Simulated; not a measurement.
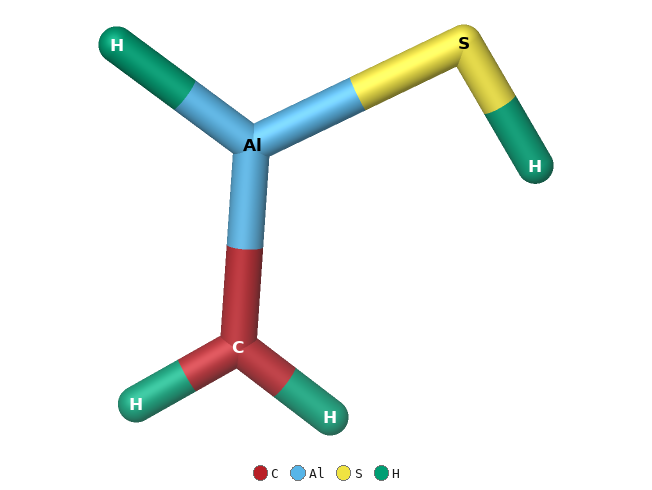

Rendered structure (stick style). Every bond is drawn as one stick, whatever its order.

State: neutral, doublet. Computed geometry: PBE0-D4/def2-TZVP optimisation. No frequency run is at hand to confirm it as a minimum.

> Which formula does it have?

CH₄AlS, 7 atoms: 1 carbon, 4 hydrogen, 1 aluminium and 1 sulfur.

> How many atoms are distinct by symmetry?

7: 1 C, 1 Al, 1 S, 1 H, 1 H, 1 H, 1 H.

The parts below concern this one geometry. Atoms keep their numbers from picture to picture.

Geometry

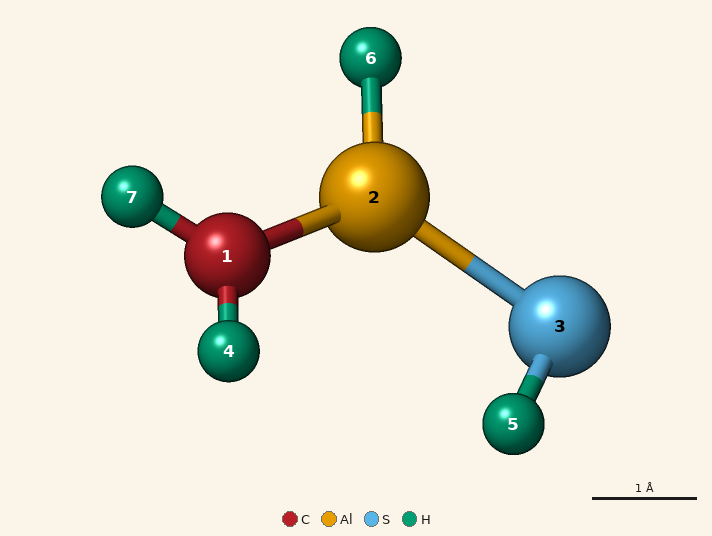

No frequency run is at hand to confirm it as a minimum.

> How are the neighbours of atom 1 arranged?

C1 has 3 neighbours (Al2 at 1.92, H4 at 1.09, H7 at 1.09 Å); the arrangement is trigonal planar.

> Describe the coordination of atom 3.

S3 has 2 neighbours (Al2 at 2.19, H5 at 1.34 Å); the arrangement is bent.

> How are the neighbours of atom 2 arranged?

Al2 has 3 neighbours (C1 at 1.92, S3 at 2.19, H6 at 1.58 Å); the arrangement is trigonal planar.

Electronic properties

No frequency run is at hand to confirm it as a minimum. Level of theory: UKS PBE0-D4/def2-TZVPP.

Predict the main results.

- HOMO energy (Kohn–Sham orbital): −7.24 eV
- ⟨S²⟩ of the determinant: 0.754
- dispersion correction: −10.0 kJ/mol

Dipole moment

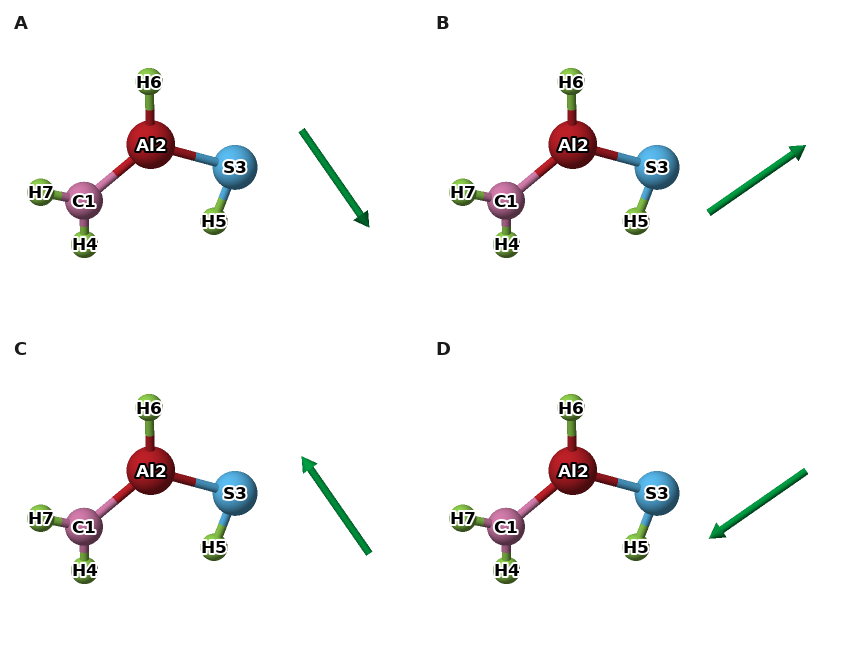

The same molecule four times, each with an arrow. No frequency run is at hand to confirm it as a minimum. Method: UKS PBE0-D4/def2-TZVP.

> Which arrow points along the dipole moment, from the negative to the positive end?

D. The dipole moment is 1.89 D; it points from the side of S3 to the side of H7 (the outermost atoms at the two ends).

Charges

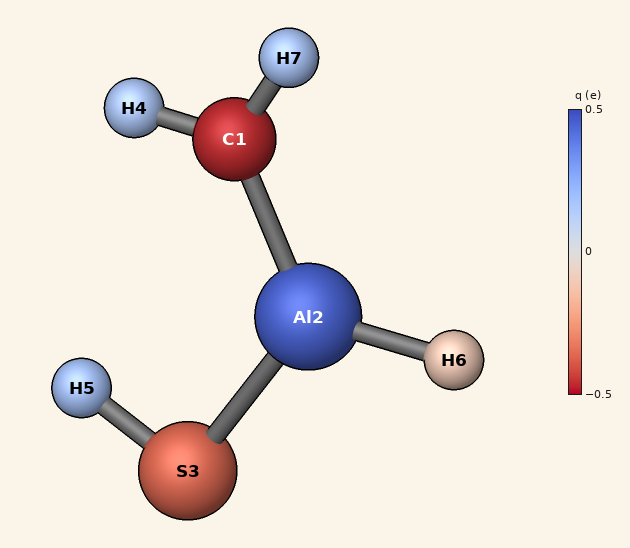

Atoms are coloured by their Mulliken charges. No frequency run is at hand to confirm it as a minimum. Method: UKS PBE0-D4/def2-TZVP.

> Which atom carries the highest charge (most positive or least negative)?

Al2 (0.44 e).

> And the lowest?

C1 (−0.46 e).

Give the Mulliken charges atom by atom.

| atom | value (e) |
| --- | --- |
| C1 | −0.46 |
| Al2 | 0.44 |
| S3 | −0.35 |
| H4 | 0.15 |
| H5 | 0.17 |
| H6 | −0.09 |
| H7 | 0.15 |

Mulliken values depend strongly on the basis set and can even reverse the polarity of a bond.

Wall times with 7 atoms in the input: PBE0-D4/def2-TZVPP, 2.9 s; PBE0-D4/def2-TZVP, 14 s. They ran on 2 threads of Intel Xeon Platinum 8488C. Launch command: `dft run in.yaml --threads 2 --pin off --events-out ev --progress --plain --max-ram 4352MiB`. Each time covers all that its run computed. The hosts were shared, and the program was a development build.
